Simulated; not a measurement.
# Meshes and cutoff for the phonons of BiN (model cell, started as rocksalt type)

Wanted: convergence of the phonons of BiN (model cell, started as rocksalt type) against cost.

Program: an electronic-structure code. Level of theory: DFT LDA, scalar-relativistic, plane waves, PAW. Results are calculated unless marked as measured.

The structure was built from a prototype and need not be the compound's stable phase.

### Step 1. The structure

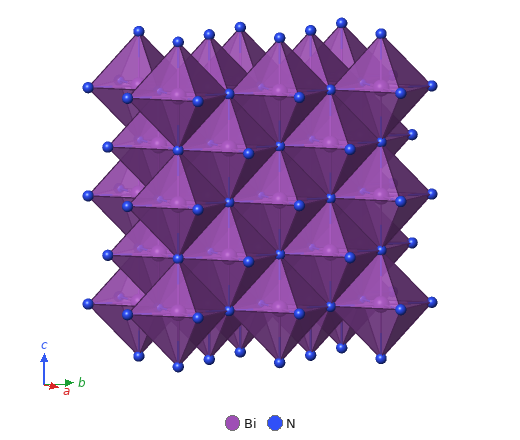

The cell as given, slightly off an axis (bismuth purple, nitrogen blue). 1×2×2 cells are drawn. This picture shows the conventional cell, with its axes. Some periodic images of atoms are drawn too.

### Step 2. Relaxing to small forces for the phonons

Phonons need a cell at rest on their own settings, so the relaxation is repeated with tight tolerances on forces and stress on the k mesh and occupations of the first response run.

Input file input.yaml:

```yaml
crystal:
  lattice:
    - [0.0, 2.5232178191, 2.5232178191]
    - [2.5232178191, 0.0, 2.5232178191]
    - [2.5232178191, 2.5232178191, 0.0]
  atoms:
    - { symbol: Bi, position: [0.0, 0.0, 0.0] }
    - { symbol: "N", position: [0.5, 0.5, 0.5] }
kpoints:
  mp_grid: { grid: [12, 12, 12] }
hamiltonian:
  xc: lda
scf:
  occupations: { method: gaussian, width: 0.02 }
output:
  forces: true
  stress: true
  eigenvalues: true
  write_density: true
  write_potential: true
  elf: true
  volumetric_format: npy
relax:
  adjacent_minimum: "off"
  f_tol: 0.001
  max_steps: 60
  cell: { stress_tol: 0.01 }
```

Launch:

```console
dft run input.yaml --threads 8 --pin off --max-ram 14336MiB --backend cpu --events-out ev --progress --plain --runs-dir out
```

Numbers of over 12 decimals in the logs are rounded to 6 here.

The program printed:

```text
Engine: dft, aarch64-unknown-linux-gnu
Pseudopotentials: kind: paw
Pseudopotential: Bi, paw, valence charge 15, recommended cutoff 420 eV (normal), Bi.paw
Pseudopotential: N, paw, valence charge 5, recommended cutoff 420 eV (normal), N.paw
Functional definition: SPW92
  exchange = slater_x
  correlation = pw_c
Crystal: 2 atoms, lattice volume = 32.129 Å³
Basis set: ecut = 420 eV, 609 PW (Γ)
[...]
--- Relaxed structure (3 steps of the walk, 2 accepted, 1 SCFs on fresh bases) ---
  F+E_penalty+E_count = -12458.35872276 eV   max|allowed force component| = 6.574e-30 eV/Å   (the final SCF, on the basis selected at the relaxed cell)
  cell:  # Å, volume = 32.1222 Å³
    - [0, 2.523046, 2.523046]
    - [2.523046, 0, 2.523046]
    - [2.523046, 2.523046, 0]
  atoms:
    - { symbol: Bi, position: [0, 0, 0] }
    - { symbol: N, position: [0.5, 0.5, 0.5] }
[key lines of the parts left out:]
SCF converged after 11 iterations
Free energy (F): -12458.358723 eV
Fermi energy:    13.704991 eV
P = ⅓ Tr σ = -0.0007 GPa (-0.007 kbar)
```

Run time: 1.5 s. Hardware: 8 threads of Arm Neoverse V2, shared host; peak memory 0.41 GiB.

Little changed from the start: no atom moved by 0.005 Å and no cell edge by 0.1 %.

This step gave:

| Item | Value |
| --- | --- |
| pressure | -6.74e-4 GPa |
| gap on the k-mesh | 0.1948 eV |
| volume per atom | 16.06 Å³ |
| direct gap on mesh | 0.3811 eV |

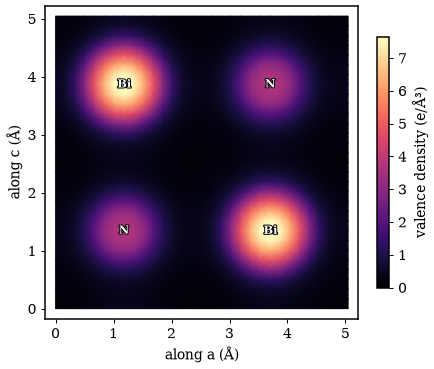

Valence density in the ac plane of the conventional cell at fractional y = 0.000, with atoms of Bi and N within 0.2 Å of it. It is the smooth field of the valence electrons, not physical close to the nuclei. The map starts off the cell's origin, so that atoms lie inside it.

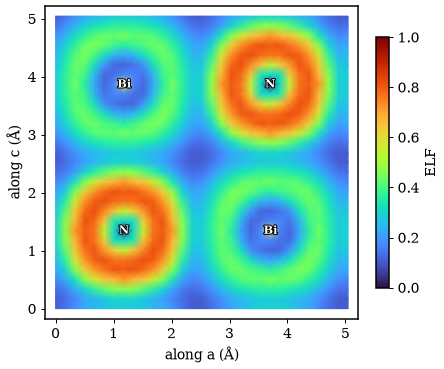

ELF in the ac plane of the conventional cell at fractional y = 0.000, with atoms of Bi and N within 0.2 Å of it. It is the smooth field of the valence electrons, not physical close to the nuclei. The map starts off the cell's origin, so that atoms lie inside it.

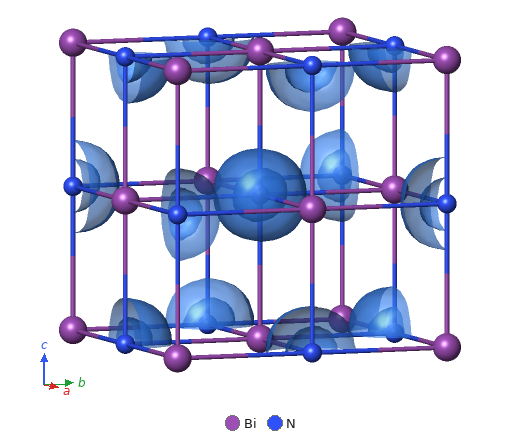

Surface of ELF = 0.73.

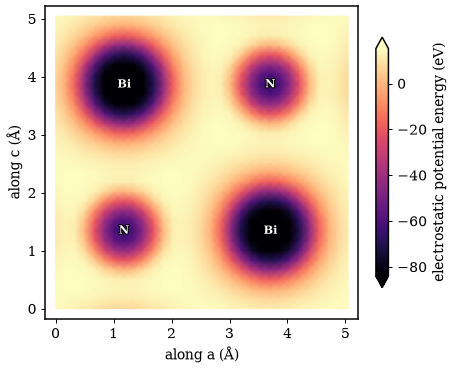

Electrostatic potential energy in the ac plane of the conventional cell at fractional y = 0.000, with atoms of Bi and N within 0.2 Å of it. With pseudopotentials it is smooth inside the atoms' cores, unlike the true potential. The map starts off the cell's origin, so that atoms lie inside it.

The forces vanish by symmetry and the pressure is -0.001 GPa, within the tolerances set. The cell now holds 16.06 Å³/atom.

### Step 3. Response at finite wavevector

Stability and thermal properties need the whole zone. Linear response on a 4×4×4 q mesh gives force constants as far as a supercell of that size would.

Input file input.yaml:

```yaml
crystal:
  lattice:
    - [0.0, 2.5230461916, 2.5230461916]
    - [2.5230461916, 0.0, 2.5230461916]
    - [2.5230461916, 2.5230461916, 0.0]
  atoms:
    - { symbol: Bi, position: [0.0, 0.0, 0.0] }
    - { symbol: "N", position: [0.5, 0.5, 0.5] }
kpoints:
  mp_grid: { grid: [12, 12, 12] }
hamiltonian:
  xc: lda
scf:
  occupations: { method: gaussian, width: 0.02 }
output:
  eigenvalues: true
phonons:
  method: dfpt
  qmesh: [4, 4, 4]
  temperatures: { t_max: 1000, t_step: 50 }
  qpath:
    path:
      - [[0.0, 0.0, 0.0], [0.5, 0.0, 0.5], [0.625, 0.25, 0.625]]
      - [[0.375, 0.375, 0.75], [0.0, 0.0, 0.0], [0.5, 0.5, 0.5], [0.5, 0.25, 0.75], [0.5, 0.0, 0.5]]
    npoints: 10
```

The program printed:

```text
[...]
Crystal: 2 atoms, lattice volume = 32.122 Å³
Basis set: ecut = 420 eV, 609 PW (Γ), exchange–correlation on 48×48×48 points (8 copies of the dense FFT grid, shifted against one another)
Bands: 14, of which v1, the nominal top of the filled ones, is band 10 counted from 1 (9 counted from 0)
Symmetry: 48 space group operations
k-points: 72 of 1728
[...]
SCF iter   1: F=—  HF=-12458.385439 eV  |F-HF|=—  |Δ(HF+E_count)|=         —  Δρ=1.71e-2  dr2=1.23e-1  ethr=1.77e-3  ⟨swp⟩=5.8  Hψ=5211  notcnv=0
[...]
SCF iter   8: F=-12458.358724 eV  HF=-12458.358724 eV  |F-HF|=7.28e-12  |Δ(HF+E_count)|=  1.09e-11  Δρ=2.01e-8  dr2=1.19e-13  ethr=1.00e-12  ⟨swp⟩=6.0  Hψ=4386  notcnv=0
SCF 1 converged in 8 iterations: F = -12458.358724 eV  dr2 = 1.19e-13
[...]
SCF iter   9: F=-12458.358724 eV  HF=-12458.358724 eV  |F-HF|=3.64e-12  |Δ(HF+E_count)|=  3.64e-12  Δρ=6.73e-9  dr2=8.19e-15  ethr=1.00e-12  ⟨swp⟩=1.0  Hψ=2304  notcnv=0
SCF 2 converged in 9 iterations: F = -12458.358724 eV  dr2 = 8.19e-15
k-points: 163 of 1728 (irreducible under 8 space group operations, time reversal used)
[...]
SCF iter   3: F=-12458.358724 eV  HF=-12458.358724 eV  |F-HF|=1.27e-11  |Δ(HF+E_count)|=  6.55e-11  Δρ=2.80e-7  dr2=1.71e-11  ethr=1.00e-12  ⟨swp⟩=1.0  Hψ=5896  notcnv=0
SCF 3 converged in 3 iterations: F = -12458.358724 eV  dr2 = 1.71e-11
NSCF: frozen V_eff on 163 k-points
[...]
DFPT response loops at q = (0, 0, 0) (fractional): preconditioner auto → none (the input reference at scf.mixing.eps_inf says where Resta's filter doesn't serve); β = 0.50; Broyden in place of MSR1
[...]
SCF converged after 8 iterations
Free energy (F): -12458.358724 eV
[...]
Internal energy: -12458.358724 eV  (E = F + TS)
E sigma→0 (E₀):  -12458.358724 eV
Fermi energy:    13.704991 eV
[...]
--- Band table (eV; the first three rows and the last of 72) ---
  k-point 0: bands = [... 6 lower, 6.6624, 11.2204, 11.2204, 11.2204, 20.1178, 20.1178, 20.1178, 22.4420]
  k-point 1: bands = [... 6 lower, 6.3608, 11.2513, 11.2513, 11.4147, 19.1583, 19.7079, 19.7079, 21.8269]
  k-point 2: bands = [... 6 lower, 5.5875, 11.3426, 11.3426, 11.8531, 17.5065, 18.8036, 18.8036, 21.5651]
  k-point 71: bands = [... 6 lower, 3.2580, 7.6529, 7.6529, 12.9359, 15.9716, 18.1040, 18.1040, 24.1440]
--- Phonons (Γ-DFPT): 2 representative perturbations + reference (Σ response iterations 6) ---
  ASR residual: 1.711e-5 → 0.000e0 eV/Å²; symmetrization residual: 3.334e-7 eV/Å²
  ASR residual per site (eV/Å²): 1.71e-5 9.76e-6
  Γ frequencies (cm⁻¹): -206.29 -206.29 -206.29 0.00 0.00 0.00
--- Phonons (arbitrary-q DFPT): 8 irreducible q on the 4×4×4 mesh ---
  q = [0.0000, 0.0000, 0.0000] (star 1, of the zone-centre solve; hermiticity 3.25e-7, symmetrization 8.39e-13): -206.29 -206.29 -206.29 -0.00 0.00 0.00
  q = [0.0000, 0.0000, 0.2500] (star 8, 2 solved perturbations on 936 of 1728 k-point pairs; hermiticity 1.18e-7, symmetrization 1.19e-8): 36.11 36.11 112.36 261.32 261.32 372.60
[...]
q = [0.0000, 0.2500, 0.2500] (star 6, 4 solved perturbations in 1608 linear systems a pass and spin channel, the states on 510 of 1728 k-point pairs; hermiticity 4.34e-7, symmetrization 3.21e-8): -120.68 -120.68 68.43 68.43 111.21 331.15
[...]
sum rule: each row above includes the acoustic sum rule's correction from the zone centre's row sums; it moved no ω² by more than (0.44 cm⁻¹)²
  mesh force constants: q→R imaginary residual 3.57e-18; ASR residual 1.711e-5 → 0.000e0 eV/Å²; symmetrization residual 2.220e-15 eV/Å²
  interpolated dispersion: 62 rows × 6 modes
  density of states and harmonic sums: on the 24×24×24 q-mesh, interpolated from the force constants of a 4×4×4 supercell (no non-analytic term)
  largest difference from the sums on the solved wave vectors: F 4.13e-2 eV, S 5.25e-5 and C_V 1.62e-5 eV/K
  zero-point energy: 0.057914 eV/cell   skipped modes (ω ≤ 0): 327, of them read as no rigid motion or as one in doubt: 324 (6.655e-1 modes/cell left out, lowest -206.29 cm⁻¹)   left out of the sums: 1.11e-1 of the cell's modes: C_V's classical limit lies that fraction below 3 k_B per atom; for a crystal, a wire or a layer, F and S can be off by more, and a phonons.interpolated_qmesh denser along its periods is the remedy for the sampling
```

The job ended after 70 s (8 threads; peak memory 2.2 GiB).

This step gave:

| Quantity | Value |
| --- | --- |
| sum-rule residual before enforcement | 1.71e-5 eV/Å² |
| lowest frequency on the path | -206.3 cm⁻¹ |
| point group | m-3m |
| highest frequency on the path or at a solved wavevector | 419.7 cm⁻¹ |
| highest optical mode at the zone centre (no LO-TO term) | -206.3 cm⁻¹ |
| lowest optical zone-centre mode | -206.3 cm⁻¹ |
| lowest mode on the q mesh (acoustic modes at Γ apart) | -206.3 cm⁻¹ |

Frequencies (cm⁻¹) solved at each irreducible wavevector; negative means imaginary. Frequencies by wavevector, by row:

| q in reciprocal lattice units | star | mode 1 | mode 2 | mode 3 | mode 4 | mode 5 | mode 6 |
| --- | --- | --- | --- | --- | --- | --- | --- |
| 0 0 0 | 1 | -206.3 | -206.3 | -206.3 | 0 | 0 | 0 |
| 0 0 0.25 | 8 | 36.1 | 36.1 | 112.4 | 261.3 | 261.3 | 372.6 |
| 0 0 -0.5 | 4 | 60.8 | 60.8 | 162.6 | 342.1 | 342.1 | 412 |
| 0 0.25 0.25 | 6 | -120.7 | -120.7 | 68.4 | 68.4 | 111.2 | 331.1 |
| 0 0.25 -0.5 | 24 | 62.1 | 77.3 | 134.8 | 231.6 | 250.8 | 324.5 |
| 0 0.25 -0.25 | 12 | -91.9 | 55.8 | 102 | 138.8 | 317.1 | 381.5 |
| 0 -0.5 -0.5 | 3 | -147.6 | -147.6 | -147.4 | 94.4 | 94.4 | 151.2 |
| 0.25 -0.5 -0.25 | 6 | -124.2 | -124.2 | 99.8 | 124.5 | 124.5 | 327.4 |

Interpolated from a 4×4×4 q mesh, without the LO-TO term. The phonon branches at the labelled points (cm⁻¹):

| point | branch 1 | branch 2 | branch 3 | branch 4 | branch 5 | branch 6 |
| --- | --- | --- | --- | --- | --- | --- |
| Γ | -206 | -206 | -206 | 0 | 0 | 0 |
| X | -148 | -148 | -147 | 94 | 94 | 151 |
| U | -110 | 63 | 113 | 146 | 231 | 282 |
| jump to K | -110 | 63 | 113 | 146 | 231 | 282 |
| Γ | -206 | -206 | -206 | 0 | 0 | 0 |
| L | 61 | 61 | 163 | 342 | 342 | 412 |
| W | -124 | -124 | 100 | 124 | 124 | 327 |
| X | -148 | -148 | -147 | 94 | 94 | 151 |

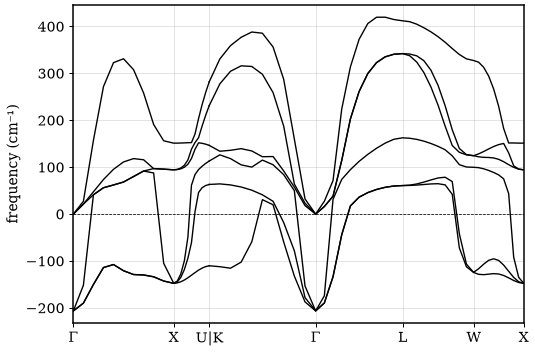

Phonon branches along the path.

Symmetry leaves 8 wavevectors to solve. The lowest mode among them, the acoustic zeros apart, lies at Γ and is imaginary, 206.3i cm⁻¹, so the energy falls along it.

### Step 4. Another q mesh, q mesh 2×2×2

The q mesh is changed to 2×2×2, to see how far the force constants must reach.

Changes to input.yaml since step 3:

```diff
@@ -18,3 +18,3 @@
   method: dfpt
-  qmesh: [4, 4, 4]
+  qmesh: [2, 2, 2]
   temperatures: { t_max: 1000, t_step: 50 }
```

The program printed:

```text
[...]
Crystal: 2 atoms, lattice volume = 32.122 Å³
Basis set: ecut = 420 eV, 609 PW (Γ), exchange–correlation on 48×48×48 points (8 copies of the dense FFT grid, shifted against one another)
Bands: 14, of which v1, the nominal top of the filled ones, is band 10 counted from 1 (9 counted from 0)
Symmetry: 48 space group operations
k-points: 72 of 1728
[...]
SCF iter   1: F=—  HF=-12458.385439 eV  |F-HF|=—  |Δ(HF+E_count)|=         —  Δρ=1.71e-2  dr2=1.23e-1  ethr=1.77e-3  ⟨swp⟩=5.8  Hψ=5211  notcnv=0
[...]
SCF iter   8: F=-12458.358724 eV  HF=-12458.358724 eV  |F-HF|=7.28e-12  |Δ(HF+E_count)|=  1.09e-11  Δρ=2.01e-8  dr2=1.19e-13  ethr=1.00e-12  ⟨swp⟩=6.0  Hψ=4386  notcnv=0
SCF 1 converged in 8 iterations: F = -12458.358724 eV  dr2 = 1.19e-13
[...]
SCF iter   9: F=-12458.358724 eV  HF=-12458.358724 eV  |F-HF|=3.64e-12  |Δ(HF+E_count)|=  3.64e-12  Δρ=6.73e-9  dr2=8.19e-15  ethr=1.00e-12  ⟨swp⟩=1.0  Hψ=2304  notcnv=0
SCF 2 converged in 9 iterations: F = -12458.358724 eV  dr2 = 8.19e-15
k-points: 163 of 1728 (irreducible under 8 space group operations, time reversal used)
[...]
SCF iter   3: F=-12458.358724 eV  HF=-12458.358724 eV  |F-HF|=1.27e-11  |Δ(HF+E_count)|=  6.55e-11  Δρ=2.80e-7  dr2=1.71e-11  ethr=1.00e-12  ⟨swp⟩=1.0  Hψ=5896  notcnv=0
SCF 3 converged in 3 iterations: F = -12458.358724 eV  dr2 = 1.71e-11
[...]
SCF converged after 8 iterations
Free energy (F): -12458.358724 eV
[...]
Internal energy: -12458.358724 eV  (E = F + TS)
E sigma→0 (E₀):  -12458.358724 eV
Fermi energy:    13.704991 eV
[...]
--- Band table (eV; the first three rows and the last of 72) ---
  k-point 0: bands = [... 6 lower, 6.6624, 11.2204, 11.2204, 11.2204, 20.1178, 20.1178, 20.1178, 22.4420]
  k-point 1: bands = [... 6 lower, 6.3608, 11.2513, 11.2513, 11.4147, 19.1583, 19.7079, 19.7079, 21.8269]
  k-point 2: bands = [... 6 lower, 5.5875, 11.3426, 11.3426, 11.8531, 17.5065, 18.8036, 18.8036, 21.5651]
  k-point 71: bands = [... 6 lower, 3.2580, 7.6529, 7.6529, 12.9359, 15.9716, 18.1040, 18.1040, 24.1440]
[...]
ASR residual: 1.711e-5 → 0.000e0 eV/Å²; symmetrization residual: 3.334e-7 eV/Å²
  ASR residual per site (eV/Å²): 1.71e-5 9.76e-6
  Γ frequencies (cm⁻¹): -206.29 -206.29 -206.29 0.00 0.00 0.00
--- Phonons (arbitrary-q DFPT): 3 irreducible q on the 2×2×2 mesh ---
[...]
interpolated dispersion: 62 rows × 6 modes
[...]
```

The job ended after 13 s (8 threads; peak memory 0.93 GiB; 86 s of CPU time).

Numbers from this step:

| Quantity | Value |
| --- | --- |
| highest frequency on the path or at a solved wavevector | 412 cm⁻¹ |

Frequencies (cm⁻¹) solved at each irreducible wavevector; negative means imaginary. Frequencies by wavevector, by row:

| q in reciprocal lattice units | star | mode 1 | mode 2 | mode 3 | mode 4 | mode 5 | mode 6 |
| --- | --- | --- | --- | --- | --- | --- | --- |
| 0 0 0 | 1 | -206.3 | -206.3 | -206.3 | 0 | 0 | 0 |
| 0 0 -0.5 | 4 | 60.8 | 60.8 | 162.6 | 342.1 | 342.1 | 412 |
| 0 -0.5 -0.5 | 3 | -147.6 | -147.6 | -147.4 | 94.4 | 94.4 | 151.2 |

Interpolated from a 2×2×2 q mesh, rough between the solved points, without the LO-TO term. Phonon branches along the path, in cm⁻¹:

| point | branch 1 | branch 2 | branch 3 | branch 4 | branch 5 | branch 6 |
| --- | --- | --- | --- | --- | --- | --- |
| Γ | -206 | -206 | -206 | 0 | 0 | 0 |
| X | -148 | -148 | -147 | 94 | 94 | 151 |
| U | -10 | 60 | 91 | 173 | 216 | 218 |
| jump to K | -10 | 60 | 91 | 173 | 216 | 218 |
| Γ | -206 | -206 | -206 | 0 | 0 | 0 |
| L | 61 | 61 | 163 | 342 | 342 | 412 |
| W | 57 | 57 | 77 | 188 | 212 | 212 |
| X | -148 | -148 | -147 | 94 | 94 | 151 |

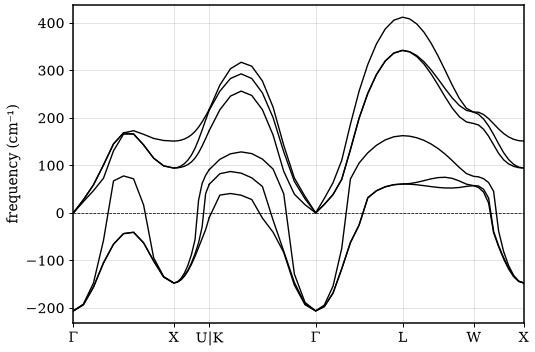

Phonon branches along the path.

On this path the spectrum ends at 412 cm⁻¹ (at L). A branch goes imaginary (drawn negative), down to -206 cm⁻¹ at Γ, so this structure is not a minimum of the harmonic energy.

### Step 5. Another q mesh, q mesh 3×3×3

The q mesh is changed to 3×3×3, to see how far the force constants must reach.

Changes to input.yaml since step 4:

```diff
@@ -18,3 +18,3 @@
   method: dfpt
-  qmesh: [2, 2, 2]
+  qmesh: [3, 3, 3]
   temperatures: { t_max: 1000, t_step: 50 }
```

The program printed:

```text
[...]
Crystal: 2 atoms, lattice volume = 32.122 Å³
Basis set: ecut = 420 eV, 609 PW (Γ), exchange–correlation on 48×48×48 points (8 copies of the dense FFT grid, shifted against one another)
Bands: 14, of which v1, the nominal top of the filled ones, is band 10 counted from 1 (9 counted from 0)
Symmetry: 48 space group operations
k-points: 72 of 1728
[...]
k-point 71: bands = [... 6 lower, 3.2580, 7.6529, 7.6529, 12.9359, 15.9716, 18.1040, 18.1040, 24.1440]
[...]
ASR residual: 1.711e-5 → 0.000e0 eV/Å²; symmetrization residual: 3.334e-7 eV/Å²
  ASR residual per site (eV/Å²): 1.71e-5 9.76e-6
  Γ frequencies (cm⁻¹): -206.29 -206.29 -206.29 0.00 0.00 0.00
--- Phonons (arbitrary-q DFPT): 4 irreducible q on the 3×3×3 mesh ---
[...]
interpolated dispersion: 62 rows × 6 modes
[...]
[key lines of the parts left out:]
SCF converged after 8 iterations
Free energy (F): -12458.358724 eV
Fermi energy:    13.704991 eV
```

Wall time 32 s (8 threads); peak memory 1.4 GiB; 3.8 min of CPU time.

### Step 6. Another q mesh, q mesh 6×6×6

The q mesh is changed to 6×6×6, to see how far the force constants must reach.

Changes to input.yaml since step 5:

```diff
@@ -18,3 +18,3 @@
   method: dfpt
-  qmesh: [3, 3, 3]
+  qmesh: [6, 6, 6]
   temperatures: { t_max: 1000, t_step: 50 }
```

The program printed:

```text
[...]
Crystal: 2 atoms, lattice volume = 32.122 Å³
Basis set: ecut = 420 eV, 609 PW (Γ), exchange–correlation on 48×48×48 points (8 copies of the dense FFT grid, shifted against one another)
Bands: 14, of which v1, the nominal top of the filled ones, is band 10 counted from 1 (9 counted from 0)
Symmetry: 48 space group operations
k-points: 72 of 1728
[...]
k-point 71: bands = [... 6 lower, 3.2580, 7.6529, 7.6529, 12.9359, 15.9716, 18.1040, 18.1040, 24.1440]
[...]
ASR residual: 1.711e-5 → 0.000e0 eV/Å²; symmetrization residual: 3.334e-7 eV/Å²
  ASR residual per site (eV/Å²): 1.71e-5 9.76e-6
  Γ frequencies (cm⁻¹): -206.29 -206.29 -206.29 0.00 0.00 0.00
--- Phonons (arbitrary-q DFPT): 16 irreducible q on the 6×6×6 mesh ---
[...]
interpolated dispersion: 62 rows × 6 modes
[...]
[key lines of the parts left out:]
SCF converged after 8 iterations
Free energy (F): -12458.358724 eV
Fermi energy:    13.704991 eV
```

It took 3.6 min on 8 threads; peak memory 2.2 GiB; 27 min of CPU time.

Frequencies (cm⁻¹) solved at each irreducible wavevector; negative means imaginary. Frequencies by wavevector, by row:

| q in reciprocal lattice units | star | mode 1 | mode 2 | mode 3 | mode 4 | mode 5 | mode 6 |
| --- | --- | --- | --- | --- | --- | --- | --- |
| 0 0 0 | 1 | -206.3 | -206.3 | -206.3 | 0 | 0 | 0 |
| 0 0 0.1667 | 8 | -13.5 | -13.5 | 79 | 172 | 172 | 308.8 |
| 0 0 0.3333 | 8 | 50.1 | 50.1 | 139.1 | 309.3 | 309.3 | 398.8 |
| 0 0 -0.5 | 4 | 60.8 | 60.8 | 162.6 | 342.1 | 342.1 | 412 |
| 0 0.1667 0.1667 | 6 | -144 | -144 | 46.3 | 46.3 | 88.8 | 308.7 |
| 0 0.1667 0.3333 | 24 | 45.6 | 51.9 | 119.8 | 186.8 | 221.1 | 364.3 |
| 0 0.1667 -0.5 | 24 | 62.4 | 71.4 | 149.2 | 295 | 302.4 | 376.4 |
| 0 0.1667 -0.3333 | 24 | 57.3 | 67.4 | 143.3 | 207.6 | 329 | 389.2 |
| 0 0.1667 -0.1667 | 12 | -121.2 | 36.6 | 66.3 | 116.7 | 284.2 | 374 |
| 0 0.3333 0.3333 | 6 | -120.4 | -120.4 | 84.4 | 84.4 | 115.9 | 294.9 |
| 0 0.3333 -0.5 | 24 | 49.8 | 65.5 | 98.4 | 153.2 | 175.9 | 231.7 |
| 0 0.3333 -0.3333 | 12 | -91.1 | 64.2 | 128.8 | 132.2 | 283.9 | 340.9 |
| 0 -0.5 -0.5 | 3 | -147.6 | -147.6 | -147.4 | 94.4 | 94.4 | 151.2 |
| 0.1667 0.3333 -0.5 | 24 | -102.2 | 63.7 | 100.7 | 131.3 | 276.8 | 342.2 |
| 0.1667 0.3333 -0.3333 | 24 | 53.8 | 78.8 | 131 | 166.3 | 216.7 | 351 |
| 0.1667 -0.5 -0.3333 | 12 | -125.2 | -118 | 93.7 | 112.2 | 138.5 | 298.7 |

(Continued in part 2 of 3.)

[Logs are printed without paths, hosts, clocks, repeated set-up lines and the standing remarks that a program may print on its own settings, such as how far it seeks lower states.]

[Hosts, paths, dates, database ids (printed as entryN), source tags and the programs' standing remarks are cut or masked in the printed files.]
